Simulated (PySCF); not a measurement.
## RuH2O2: frequency calculation

RuH2O2, computed with RKS-based PBE0, Ru def2-TZVP with ECP28, O def2-TZVP, H def2-TZVP; non-relativistic Hamiltonian with a scalar-relativistic core potential; density fitting (PySCF 2.14.0).

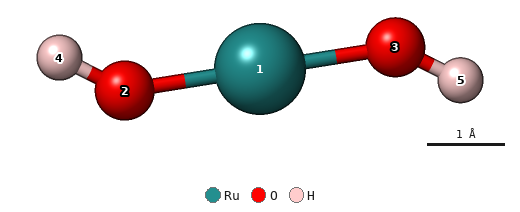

The structure (ball-and-stick view, seen on its broad side; atoms are numbered from 1 in the order of the input). Sticks mark near contacts. Bond lengths as drawn: H–O 0.96 Å and O–Ru 1.79 Å.

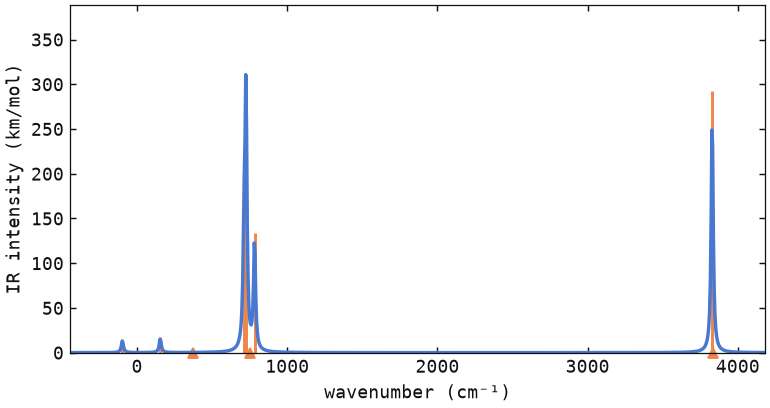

Harmonic infrared spectrum, unscaled: sticks (degenerate modes added up, dark ones marked on the axis) with a Lorentzian envelope of 16 cm⁻¹ full width, scaled to the tallest stick; imaginary modes are drawn at negative wavenumbers. 9 modes from 98i to 3835 cm⁻¹, 1 imaginary beyond 8i (98i cm⁻¹): not a clean minimum; so soft a mode can be a shallow saddle, an incomplete relaxation or noise of the force constants. The strongest line is at 725 cm⁻¹ (311 km/mol). All modes, in cm⁻¹ (km/mol): 98i (14.8), 155 (17.4), 374 (0.0), 713 (117), 725 (311), 751 (0.0), 782 (134), 3829 (293), 3835 (0.0).

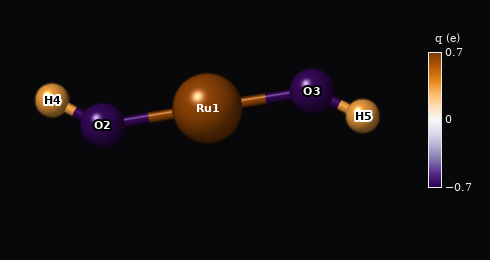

Mulliken charges, as the colour of each atom (ball-and-stick view, seen at a tilt; atoms are numbered from 1 in the order of the input). By element: Ru +0.65, O −0.67 and H +0.34 e.

The input and output of the run follow.

Input file:
```python
from pyscf import gto, scf, dft
mol = gto.M(atom='''
Ru     0.000000     0.000000     0.000000
O     -0.086406     0.000000     1.789109
O      0.086406     0.000000    -1.789109
H     -0.684733     0.000000     2.541353
H      0.684733     0.000000    -2.541353''',
    basis={'Ru': 'def2-TZVP', 'O': 'def2-TZVP', 'H': 'def2-TZVP'},
    ecp={'Ru': 'def2-TZVP'},
    charge=0, spin=0)
mf = dft.RKS(mol, xc='PBE0')
mf.grids.atom_grid = (75, 302)
aux = {'Ru': 'def2-universal-JKFIT', 'O': 'def2-universal-JKFIT', 'H': 'def2-universal-JKFIT'}
mf = mf.density_fit(auxbasis=aux)
mf.conv_tol = 1e-09
mf.diis_space = 10
mf.max_cycle = 60
mf.verbose = 4
mf.kernel()
```

The script is an equivalent of the set-up of the self-consistent field. The run itself was carried out by a driver, which started from the orbitals of the step before it where there was one and computed the further properties.

Command:
```bash
OMP_NUM_THREADS=4 python axn.py task.json out
```

Output:
```
init E= -246.386824253171
  HOMO = -0.213085057663625  LUMO = -0.102620896713459  gap/eV = 3.00588
cycle= 1 E= -246.386824253199  delta_E= -2.86e-11  |g|= 5.89e-06  |ddm|= 1.56e-05
  HOMO = -0.213083417597875  LUMO = -0.102619439577032  gap/eV = 3.00588
Extra cycle  E= -246.386824253186  delta_E= 1.36e-11  |g|= 1.44e-05  |ddm|= 1.74e-05
converged SCF energy = -246.386824253186
```

Key numbers:

- outcome: converged
- total energy: −246.386824 hartree
- HOMO: −5.80 eV
- LUMO: −2.79 eV
- zero-point energy: 0.025434 hartree
- dipole moment: 0.00 D
- wavenumbers, lowest and highest: 98i and 3835 cm⁻¹
- hardware: 4 threads of Arm Neoverse V1, 24 GiB of memory available, shared host
- wall time: 31 s (CPU time 98 s)
- peak memory: 1.5 GiB
